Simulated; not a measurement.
# O$_{2}$: frequency calculation

System: O$_{2}$, multiplicity 3.
Method: PBE/def2-SVP, UKS.

The geometry was optimised with PBE/def2-SVP. Figures and captions count atoms from 1; the log counts them from 0 in places.

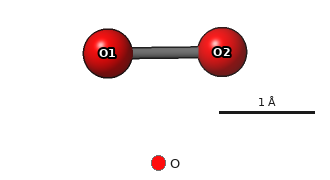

*The structure (ball-and-stick view, seen at a tilt; atoms are numbered from 1 in the order of the input).*

Bond lengths as drawn: O–O 1.21 Å.

**The input**
```yaml
crystal:
  periodic: [false, false, false]
  atoms:
    - {symbol: O, position_ang: [0.518447, -0.167728, 0.267032]}
    - {symbol: O, position_ang: [-0.518447, 0.167728, -0.267032]}
basis:
  gaussian:
    orbitals: def2-SVP
magnetization:
  spin_polarized: true
  initial_magnetization: 2
hamiltonian:
  xc: pbe
phonons:
  temperatures: {t_min: 298.15, t_max: 298.15, t_step: 1}
```

Command:
```bash
dft run molecule.yaml --threads 1 --pin off --max-ram 3480MiB --events-out events.jsonl --progress --plain --runs-dir runs
```

**What the program printed**
```
Functional definition: PBE
  name "PBE"
  parameter kappa = 0.804
  parameter beta = 0.06672455060314922
  exchange = pbe_x(kappa = kappa, mu = beta*pi^2/3)
  correlation = pbe_c(beta = beta)
286 factors; their error is unknown
mean field evaluation 1: about -4083.0338 eV, gradient 1.2e1 eV
mean field evaluation 2: about -4083.2653 eV, gradient 8.1e0 eV
mean field evaluation 4: about -4083.5050 eV, gradient 1.4e-1 eV
mean field evaluation 8: about -4083.4979 eV, gradient 1.8e-3 eV
mean field -4083.49792257 eV, -150.0657807603 hartree, gradient 3.8e-6 eV, S^2 2.003121; 0 other end points of the search recorded, 0 dependent functions left out
the calculation of the forces begins
reference -4083.49793056 eV, -150.0657810538 hartree; 9, 7 occupied and 19, 21 virtual orbitals, 286 factors
these checks for a lower state are left out or cut short: stability, starts, cluster_reference, orbital_swaps, neighbouring_geometries, increment
286 factors; their error is unknown
mean field evaluation 16: about -4083.4979 eV, gradient 1.0e-4 eV
mean field -4083.49792257 eV, -150.0657807603 hartree, gradient 3.9e-7 eV, S^2 2.003121; 0 other end points of the search recorded, 0 dependent functions left out
the calculation of the forces begins
reference -4083.49793056 eV, -150.0657810538 hartree; 9, 7 occupied and 19, 21 virtual orbitals, 286 factors
these checks for a lower state are left out or cut short: stability, starts, cluster_reference, orbital_swaps, neighbouring_geometries, increment
286 factors; their error is unknown
mean field -4083.49792257 eV, -150.0657807603 hartree, gradient 3.9e-7 eV, S^2 2.003121; 0 other end points of the search recorded, 0 dependent functions left out
the calculation of the forces begins
reference -4083.49793056 eV, -150.0657810538 hartree; 9, 7 occupied and 19, 21 virtual orbitals, 286 factors
these checks for a lower state are left out or cut short: stability, starts, cluster_reference, orbital_swaps, neighbouring_geometries, increment
286 factors; their error is unknown
mean field evaluation 32: about -4083.4979 eV, gradient 2.7e-6 eV
mean field -4083.49792257 eV, -150.0657807603 hartree, gradient 4.1e-7 eV, S^2 2.003121; 0 other end points of the search recorded, 0 dependent functions left out
the calculation of the forces begins
reference -4083.49793056 eV, -150.0657810538 hartree; 9, 7 occupied and 19, 21 virtual orbitals, 286 factors
these checks for a lower state are left out or cut short: stability, starts, cluster_reference, orbital_swaps, neighbouring_geometries, increment
286 factors; their error is unknown
mean field -4083.49792257 eV, -150.0657807603 hartree, gradient 4.2e-7 eV, S^2 2.003121; 0 other end points of the search recorded, 0 dependent functions left out
the calculation of the forces begins
reference -4083.49793056 eV, -150.0657810538 hartree; 9, 7 occupied and 19, 21 virtual orbitals, 286 factors
these checks for a lower state are left out or cut short: stability, starts, cluster_reference, orbital_swaps, neighbouring_geometries, increment
286 factors; their error is unknown
mean field -4083.49768565 eV, -150.0657720535 hartree, gradient 3.2e-7 eV, S^2 2.003127; 0 other end points of the search recorded, 0 dependent functions left out
the calculation of the forces begins
reference -4083.49769364 eV, -150.0657723471 hartree; 9, 7 occupied and 19, 21 virtual orbitals, 286 factors
these checks for a lower state are left out or cut short: stability, starts, cluster_reference, orbital_swaps, neighbouring_geometries, increment
286 factors; their error is unknown
mean field -4083.49768265 eV, -150.0657719431 hartree, gradient 3.2e-7 eV, S^2 2.003114; 0 other end points of the search recorded, 0 dependent functions left out
the calculation of the forces begins
reference -4083.49769063 eV, -150.0657722365 hartree; 9, 7 occupied and 19, 21 virtual orbitals, 286 factors
Total energy: -4083.49793056 eV, -150.0657810538 hartree
Atom 0 at     0.518447    -0.167728     0.267032 Å, force     0.000004    -0.000001     0.000002 eV/Å
Atom 1 at    -0.518447     0.167728    -0.267032 Å, force    -0.000004     0.000001    -0.000002 eV/Å
Dipole moment:     0.000000    -0.000000     0.000000 e Å
Vibrations: 1610.49 cm⁻¹, zero-point energy 0.099838 eV
```

**Results in brief**

| quantity | value |
| --- | --- |
| outcome | converged |
| total energy | −150.065781 hartree |
| basis functions | 28 |
| largest force | 0.000 eV/Å |
| ⟨S²⟩ | 2.003 |
| zero-point energy | 0.003669 hartree |
| dipole moment | 0.00 D |
| wavenumbers, lowest and highest | 1610 cm⁻¹ |
| hardware | 1 thread of Arm Neoverse V1, 24 GiB of memory available, shared host |
| wall time | 1.9 s |
| peak memory | 0.081 GiB |
